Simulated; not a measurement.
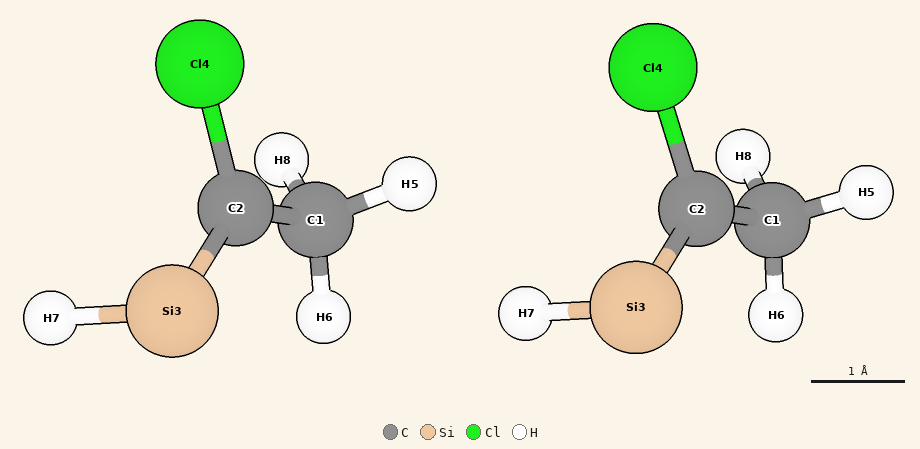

Two geometries of C2H4ClSi (charge +1), drawn at one scale. One is the start of a relaxation, the other its converged end. A ball-and-stick model, seen from a free direction.

The calculation used RKS PBE0-D4/def2-TZVP. (force threshold 0.005 eV/Å; at most 200 steps)

Which of the two is the end point?

The right one is the relaxed one. H7 moves most after the best rigid fit: 0.20 Å. By element the largest moves are H 0.20 Å, Cl 0.10 Å, Si 0.08 Å, C 0.04 Å. Some distances before and after: C2–Cl4 1.717 → 1.687 Å, C2–Si3 1.868 → 1.852 Å, C1–H6 1.107 → 1.090 Å, C1–H5 1.119 → 1.104 Å. Among the angles between lasting bonds that change: C2–Si3–H7 89.1° → 81.4°, C2–C1–H5 109.8° → 107.0°. After 12 accepted moves (14 points after the start) the energy has fallen by 0.047 eV. Largest force component: 0.62 eV/Å at the start, 0.0046 eV/Å at the end. The line search rejected the trial steps at points 7, 10 of the run, counted from 0. Cost: 88 s on 2 threads of Intel Xeon Platinum 8259CL @ 2.50GHz, on a shared host.
